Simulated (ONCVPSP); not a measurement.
# Pseudopotential generation, with input and output: Sr

System: strontium (Sr, Z = 38), core [Ar] 3d10, reference valence 4s2 4p6 5s1 (an ion of charge +1), valence charge 10.
Method: ONCV potential, PBE, scalar-relativistic, made with ONCVPSP 4.0.1.

## Input
```
# ATOM AND REFERENCE CONFIGURATION
# atsym  z   nc   nv     iexc    psfile
  Sr 38.00    6    3        4      upf
#
#   n    l    f
    1    0    2.00
    2    0    2.00
    2    1    6.00
    3    0    2.00
    3    1    6.00
    3    2   10.00
    4    0    2.00
    4    1    6.00
    5    0    1.00
#
# PSEUDOPOTENTIAL AND OPTIMIZATION
# lmax
    3
#
#   l,   rc,      ep,       ncon, nbas, qcut
    0    2.50    0.00    4    8    4.30
    1    2.05    0.00    3    6    6.40
    2    2.30    0.33    5    8    4.80
    3    2.60    0.28    4    8    4.70
#
# LOCAL POTENTIAL
# lloc, lpopt,  rc(5),   dvloc0
    4    3    1.55    0.00
#
# VANDERBILT-KLEINMAN-BYLANDER PROJECTORs
# l, nproj, debl
    0    3    1.50
    1    2    3.10
    2    3    1.10
    3    1    3.60
#
# MODEL CORE CHARGE
# icmod, fcfact, rcfact
    0    0.00    0.00
#
# LOG DERIVATIVE ANALYSIS
# epsh1, epsh2, depsh
   -3.00    5.00    0.02
#
# OUTPUT GRID
# rlmax, drl
    6.00    0.01
#
# TEST CONFIGURATIONS
# ncnf
    4
# nvcnf
#   n    l    f
    3
    4    0    2.00
    4    1    6.00
    5    0    2.00
#
    3
    4    0    2.00
    4    1    6.00
    5    0    0.00
#
    3
    4    0    2.00
    4    1    6.00
    5    0    1.50
#
    4
    4    0    2.00
    4    1    6.00
    5    0    1.00
    4    2    1.00
#
```

Hardware: 1 CPU thread, shared host.

Command:
```bash
oncvpsp.x < Sr.dat > Sr.out
```

## Log (extracts)
```
ONCVPSP  (Optimized Norm-Conservinng Vanderbilt PSeudopotential)
scalar-relativistic version 4.0.1

#   n    l    f        energy (Ha)
    1    0    2.00    -5.8592572E+02
    2    0    2.00    -7.9542034E+01
    2    1    6.00    -7.0702510E+01
    3    0    2.00    -1.2501697E+01
    3    1    6.00    -9.6489640E+00
    3    2   10.00    -4.9399202E+00
    4    0    2.00    -1.7357379E+00
    4    1    6.00    -1.0699214E+00
    5    0    1.00    -3.0679261E-01

Reference configufation results
  iterations    23
  all-electron total energy (Ha)   -3.17927657D+03

Begin loop to  construct optimized pseudo wave functions
and semi-local pseudopoentials for all angular momenta

   Wellstate for l =  0  n =  7
     eigenvalue =   1.1932
     asymptotic potential =   1.6932
     half-point radius =  5.4461

Calculating optimized projector #   1

 for l=   0

    Fraction of norm inside rc  0.977458
    Optimizing pswf for qcut=   4.30 a_B^-1,  ecut=   9.26 Ha
    Residual kinetic energy error=  6.90D-06 Ha

    Energy error per electron        Cutoff
         Ha          eV             Ha
         0.01000     0.27211        2.75
         0.00100     0.02721        3.82
         0.00010     0.00272        6.65
         0.00001     0.00027        9.32

Calculating optimized projector #   2

 for l=   0

    Fraction of norm inside rc  0.117139
    Optimizing pswf for qcut=   4.30 a_B^-1,  ecut=   9.26 Ha
    Residual kinetic energy error=  2.60D-05 Ha

    Energy error per electron        Cutoff
         Ha          eV             Ha
         0.01000     0.27211        2.30
         0.00100     0.02721        3.94
         0.00010     0.00272        7.87
         0.00001     0.00027       14.57

Calculating optimized projector #   3

 for l=   0

    Fraction of norm inside rc  0.136014
    Optimizing pswf for qcut=   4.30 a_B^-1,  ecut=   9.26 Ha
    Residual kinetic energy error=  3.27D-04 Ha

    Energy error per electron        Cutoff
         Ha          eV             Ha
         0.01000     0.27211        3.69
         0.00100     0.02721        7.90
         0.00010     0.00272       12.15
         0.00001     0.00027       26.95

   Wellstate for l =  1  n =  6
     eigenvalue =   2.0301
     asymptotic potential =   2.5301
     half-point radius =  3.2913

Calculating optimized projector #   1

 for l=   1

    Fraction of norm inside rc  0.818959
    Optimizing pswf for qcut=   6.40 a_B^-1,  ecut=  20.51 Ha
    Residual kinetic energy error=  6.87D-07 Ha

    Energy error per electron        Cutoff
         Ha          eV             Ha
         0.01000     0.27211        5.58
         0.00100     0.02721        7.40
         0.00010     0.00272       13.60
         0.00001     0.00027       16.84

Calculating optimized projector #   2

 for l=   1

    Fraction of norm inside rc  0.148201
    Optimizing pswf for qcut=   6.40 a_B^-1,  ecut=  20.51 Ha
    Residual kinetic energy error=  1.61D-05 Ha

    Energy error per electron        Cutoff
         Ha          eV             Ha
         0.01000     0.27211        6.59
         0.00100     0.02721        8.05
         0.00010     0.00272       16.61
         0.00001     0.00027       25.36

WARNING wellstate: moderately localized bound state found for n= 4 l=  2
WARNING scattering state with energy  0.05000000
WARNING will be used for the first projector

   Wellstate for l =  2  n =  5
     eigenvalue =   0.0500
     asymptotic potential =   0.5500
     half-point radius =  8.4569

   Wellstate for l =  2  n =  6
     eigenvalue =   1.1500
     asymptotic potential =   1.6500
     half-point radius =  4.9599

   Wellstate for l =  2  n =  6
     eigenvalue =   2.2500
     asymptotic potential =   2.7500
     half-point radius =  3.6775

Calculating optimized projector #   1

 for l=   2

    Fraction of norm inside rc  0.161380
    Optimizing pswf for qcut=   4.81 a_B^-1,  ecut=  11.55 Ha
    Residual kinetic energy error=  1.73D-04 Ha

    Energy error per electron        Cutoff
         Ha          eV             Ha
         0.01000     0.27211        6.48
         0.00100     0.02721        9.42
         0.00010     0.00272       12.45
         0.00001     0.00027       35.36

Calculating optimized projector #   2

 for l=   2

    Fraction of norm inside rc  0.125278
    Optimizing pswf for qcut=   4.81 a_B^-1,  ecut=  11.55 Ha
    Residual kinetic energy error=  1.03D-03 Ha

    Energy error per electron        Cutoff
         Ha          eV             Ha
         0.01000     0.27211        8.57
         0.00100     0.02721       11.56
         0.00010     0.00272       18.44
         0.00001     0.00027       40.20

Calculating optimized projector #   3

 for l=   2

    Fraction of norm inside rc  0.189396
    Optimizing pswf for qcut=   4.81 a_B^-1,  ecut=  11.55 Ha
    Residual kinetic energy error=  6.17D-03 Ha

    Energy error per electron        Cutoff
         Ha          eV             Ha
         0.01000     0.27211       10.70
         0.00100     0.02721       13.73
         0.00010     0.00272       17.27
         0.00001     0.00027       25.87

   Wellstate for l =  3  n =  4
     eigenvalue =   0.2800
     asymptotic potential =   0.7800
     half-point radius =  4.8289

Calculating optimized projector #   1

 for l=   3

    Fraction of norm inside rc  0.186933
    Optimizing pswf for qcut=   4.70 a_B^-1,  ecut=  11.06 Ha
    Residual kinetic energy error=  4.69D-05 Ha

    Energy error per electron        Cutoff
         Ha          eV             Ha
         0.01000     0.27211        5.03
         0.00100     0.02721        7.99
         0.00010     0.00272       10.38
         0.00001     0.00027       25.08

Construct Vanderbilt / Kleinmman-Bylander projectors

B matrix Hermiticity error, ll=   0
   1   2    8.9138E-05
   1   3    1.9140E-04
   2   3   -4.5006E-05

  Orthonormal projector coefficients  4.9394E+00  1.6953E+00  3.6682E-01

B matrix Hermiticity error, ll=   1
   1   2   -2.4188E-04

  Orthonormal projector coefficients  2.7465E+00  5.4375E-01

B matrix Hermiticity error, ll=   2
   1   2    3.4962E-05
   1   3    7.0610E-05
   2   3   -5.7318E-05

  Orthonormal projector coefficients -4.7097E+02  1.8046E+00  7.4822E-01

Pseudoatom total energy  -30.839128

Diagnostic tests using Vanderbilt-Kleinman-Bylander pseudopotentials
  1 or more projectors used as specified by nproj input data

   l    rcore       rmatch      e in        delta e   norm test  slope test

   0   2.5019765   2.5779420  -1.7357379   0.0000006   1.0000987   1.0000894
   0   2.5019765   2.5779420  -0.3067926   0.0000007   1.0000168   1.0000137
   0   2.5019765   2.5779420   1.1932074   0.0000059   1.0001499   1.0001499

   1   2.0537608   2.1161175  -1.0699214   0.0000001   1.0000620   1.0000722
   1   2.0537608   2.1161175   2.0300786   0.0000879   1.0001578   1.0001578

   2   2.3009729   2.3708354   0.0500000   0.0000085   1.0000858   1.0000858
   2   2.3009729   2.3708354   1.1500000   0.0000377   1.0001413   1.0001413
   2   2.3009729   2.3708354   2.2500000   0.0000843   1.0001711   1.0001711

   3   2.6089701   2.6881840   0.2800000   0.0000057   1.0000027   1.0000027

 Testing for bound ghosts
   n   l    E NL Schr. Eq   E Basis Diag.   E Cutoff

   1   0       -1.735737       -1.735737     56.14
   2   0       -0.306792       -0.297490     56.14

   2   1       -1.069921       -1.069897     36.79

       2                     -436.956623     84.08  WARNING - GHOST(-)
   3   2       -0.249519       -0.243910     84.08

   4   3       -0.043044        0.072914     43.09

 Testing for highly-localized positive-energy ghosts
       l    <radius>/rc     E Basis Diag.   E Cutoff

       0        0.970038        6.491942     56.14  WARNING - GHOST(+)

       2        0.694086       32.889005     84.08  WARNING - GHOST(+)

Test configuration 0

   n   l     f        eae           eps        diff
   1   0  2.0000 -585.92572356
   2   0  2.0000  -79.54203432
   2   1  6.0000  -70.70250960
   3   0  2.0000  -12.50169746
   3   1  6.0000   -9.64896397
   3   2 10.0000   -4.93992021
   4   0  2.0000   -1.73573789   -1.73573727    6.19D-07
   4   1  6.0000   -1.06992142   -1.06992132    9.55D-08
   5   0  1.0000   -0.30679261   -0.30679195    6.65D-07

    Total energies and differences
      AE_ref= -3.17927657D+03  AE_tst= -3.17927657D+03  dif=  0.00D+00
      PS_ref= -3.08391280D+01  PS_tst= -3.08391280D+01  dif= -3.55D-14
      PSP excitation error=  3.55D-14

Test configuration 1

   n   l     f        eae           eps        diff
   1   0  2.0000 -585.68928267
   2   0  2.0000  -79.30605834
   2   1  6.0000  -70.46650741
   3   0  2.0000  -12.26617313
   3   1  6.0000   -9.41346860
   3   2 10.0000   -4.70447241
   4   0  2.0000   -1.50306254   -1.50254078    5.22D-04
   4   1  6.0000   -0.83869822   -0.83864731    5.09D-05
   5   0  2.0000   -0.12958662   -0.12957402    1.26D-05

    Total energies and differences
      AE_ref= -3.17927657D+03  AE_tst= -3.17949285D+03  dif= -2.16D-01
      PS_ref= -3.08391280D+01  PS_tst= -3.10554149D+01  dif= -2.16D-01
      PSP excitation error=  5.64D-06

Test configuration 2

   n   l     f        eae           eps        diff
   1   0  2.0000 -586.20863026
   2   0  2.0000  -79.82407011
   2   1  6.0000  -70.98458850
   3   0  2.0000  -12.78288192
   3   1  6.0000   -9.93009147
   3   2 10.0000   -5.22095918
   4   0  2.0000   -2.01109303   -2.01210663   -1.01D-03
   4   1  6.0000   -1.34197043   -1.34212757   -1.57D-04

    Total energies and differences
      AE_ref= -3.17927657D+03  AE_tst= -3.17887211D+03  dif=  4.04D-01
      PS_ref= -3.08391280D+01  PS_tst= -3.04346013D+01  dif=  4.05D-01
      PSP excitation error= -6.17D-05

Test configuration 3

   n   l     f        eae           eps        diff
   1   0  2.0000 -585.80116947
   2   0  2.0000  -79.41776390
   2   1  6.0000  -70.57822329
   3   0  2.0000  -12.37770295
   3   1  6.0000   -9.52498716
   3   2 10.0000   -4.81597225
   4   0  2.0000   -1.61349421   -1.61317412    3.20D-04
   4   1  6.0000   -0.94857998   -0.94854412    3.59D-05
   5   0  1.5000   -0.21536477   -0.21535207    1.27D-05

    Total energies and differences
      AE_ref= -3.17927657D+03  AE_tst= -3.17940689D+03  dif= -1.30D-01
      PS_ref= -3.08391280D+01  PS_tst= -3.09694531D+01  dif= -1.30D-01
      PSP excitation error=  5.96D-06

Test configuration 4

   n   l     f        eae           eps        diff
   1   0  2.0000 -585.65731527
   2   0  2.0000  -79.26958877
   2   1  6.0000  -70.43039924
   3   0  2.0000  -12.23010416
   3   1  6.0000   -9.37735004
   3   2 10.0000   -4.66797563
   4   0  2.0000   -1.46719872   -1.46836393   -1.17D-03
   4   1  6.0000   -0.80607734   -0.80642524   -3.48D-04
   5   0  1.0000   -0.12091683   -0.12100905   -9.22D-05
   4   2  1.0000   -0.03348209   -0.03343467    4.74D-05

    Total energies and differences
      AE_ref= -3.17927657D+03  AE_tst= -3.17940742D+03  dif= -1.31D-01
      PS_ref= -3.08391280D+01  PS_tst= -3.09698943D+01  dif= -1.31D-01
      PSP excitation error= -8.79D-05
```

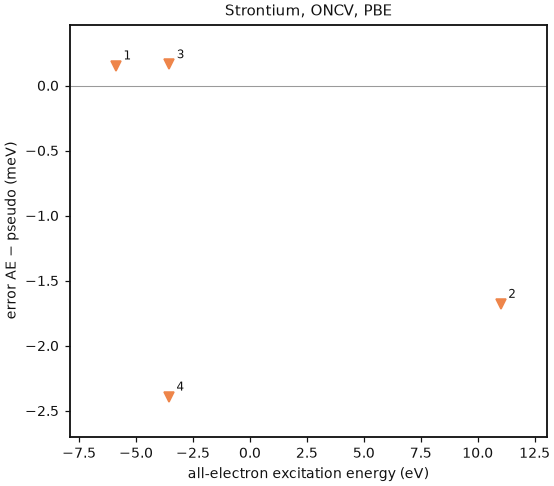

Figure 1. Errors, all-electron minus pseudo, of the energies of valence configurations relative to the unpolarised reference 4s2 4p6 5s1. Points: 1 = 4s2 4p6 5s2; 2 = 4s2 4p6 5s0; 3 = 4s2 4p6 5s1.5; 4 = 4s2 4p6 4d1 5s1.

- Worst configuration: 4s2 4p6 4d1 5s1 (neutral): the error is -2.4 meV on an all-electron energy of -3.56 eV relative to the reference, or 0.067 %.
- Errors in meV: 4s2 4p6 5s2: +0.2; 4s2 4p6 5s0: -1.7; 4s2 4p6 5s1.5: +0.2; 4s2 4p6 4d1 5s1: -2.4.
- Configurations within 10 meV and within 50 meV: 4 and 4 of 4. The potential isn't sound: its ghost test gives GHOST(-) flagged for d at -11890.2 eV; GHOST(+) flagged for s at 176.7 eV (flags above 300 eV left out).

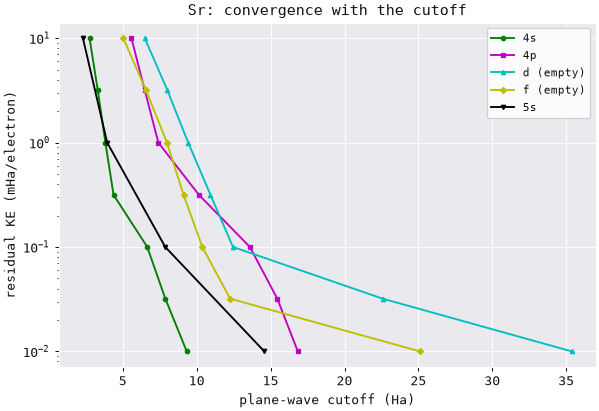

Figure 2. Residual kinetic energy of the pseudo-waves (the first of each channel, and further valence shells) beyond the plane-wave cutoff, as the generator prints it.

- Hardest wave at 1 mHa per electron: d (empty), with rc = 2.30 bohr and qcut = 4.8 1/bohr. The optimisation minimises, but can't always remove, the kinetic energy above qcut²/2 = 11.5 Ha, and a larger rc would as a rule soften the wave at some cost in transferability.
- Cutoffs for 1 mHa per electron: d (empty): 9.4 Ha; f (empty): 8.0 Ha; 4p: 7.4 Ha; 5s: 3.9 Ha; 4s: 3.8 Ha.
- Cutoffs for the occupied states: 7.4 Ha for 1 mHa and 14 Ha for 0.1 mHa per electron. The first is set by 4p.

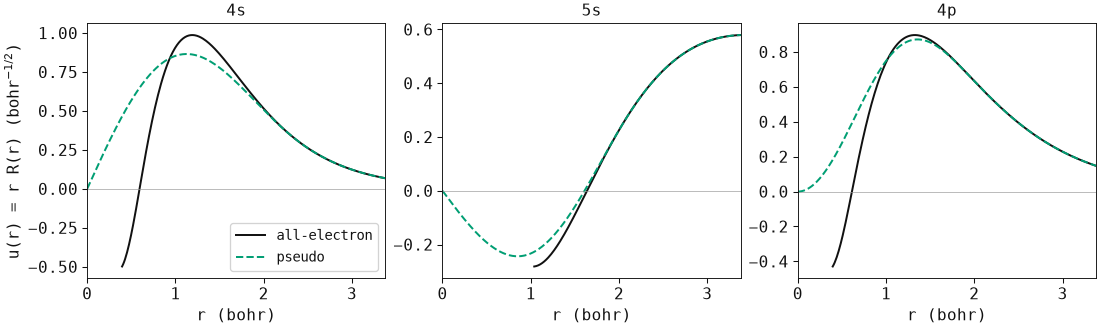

Figure 3. Partial waves u(r) = r R(r), all-electron (solid) and pseudo (dashed). The innermost oscillations of some all-electron curves aren't drawn. Reference configuration 4s2 4p6 5s1.

- Matching radii: 4s at 2.50 bohr; 5s at 2.50 bohr; 4p at 2.05 bohr. The curves merge smoothly, so the plot gives these only roughly.
- Nodes of the pseudo-waves: 4s has no node; 5s has a node at about 1.6 bohr; 4p has no node. A node in 5s is expected, since a lower shell of the same l is also in the valence and the two must stay orthogonal.
- Cutoffs needed: 7.4 Ha (loose) and 14 Ha (tight), as the cutoffs at which the residual kinetic energy of the hardest occupied pseudo-wave falls to 1 and 0.1 mHa per electron.

## Key numbers

- outcome: generated, with a ghost state
- cutoffs needed: 7.4 Ha and 14 Ha (the cutoffs at which the residual kinetic energy of the hardest occupied pseudo-wave falls to 1 and 0.1 mHa per electron)
- ghost test: GHOST(-) flagged for d at -11890.2 eV; GHOST(+) flagged for s at 176.7 eV (flags above 300 eV left out)
- largest excitation error: -2.4 meV (all-electron minus pseudo) for 4s2 4p6 4d1 5s1, out of 4 test configurations
- range over which the phases arctan(r R′/R) at the test radius agree within 0.05 rad (a looser test near the poles than one of phase shifts): s: up to about 4.0 Ha; p: over the whole range computed; d: over the whole range computed; f: up to about 1.8 Ha
- wall time: 4.8 s

## Remarks

The potential has a bound ghost state, so it can't be used as it stands. Warnings of the program, in the generation or the tests: wellstate: moderately localized bound state found for n= 4 l= 2.
